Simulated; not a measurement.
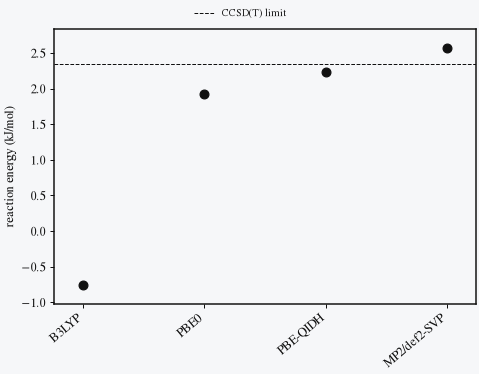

Electronic reaction energy of CH₃BrSi (C[Si]Br) [singlet] + HCl (Cl) → CH₃ClSi (C[Si]Cl) [singlet] + HBr (Br) (SMILES in brackets) at several levels (functionals in def2-TZVPP unless a basis is named), isolated molecules at PBE0-D4 triple-zeta geometries, minima by their frequencies, no zero-point or thermal terms. The line is frozen-core CCSD(T) at the basis limit (MP2 extrapolated from triple and quadruple zeta, plus CCSD(T) less MP2 in a smaller set). PBE-QIDH holds a correlation term that converges slowly with the basis, so part of the distance to the limit is basis error. No dispersion term is added to PBE-QIDH. The distance of MP2/def2-SVP to the limit includes basis error.

### What do zero-point energy and temperature add?

Zero-point change −1.2 kJ/mol; at 298.15 K and 1 bar the CCSD(T) limit plus thermal terms gives an enthalpy of reaction of 0.8 and a free energy of 0.8 kJ/mol (harmonic PBE0-D4 modes, ideal gas).

### Give the values.

```
        level  kJ/mol  less CCSD(T) limit
        B3LYP    −0.8                −3.1
         PBE0     1.9                −0.4
     PBE-QIDH     2.2                −0.1
 MP2/def2-SVP     2.6                 0.2
CCSD(T) limit     2.3                 0.0
```

Known limits of this run: no scalar relativity up to krypton; outer-core shells are correlated without core-valence functions, which makes the correlated values less sure.
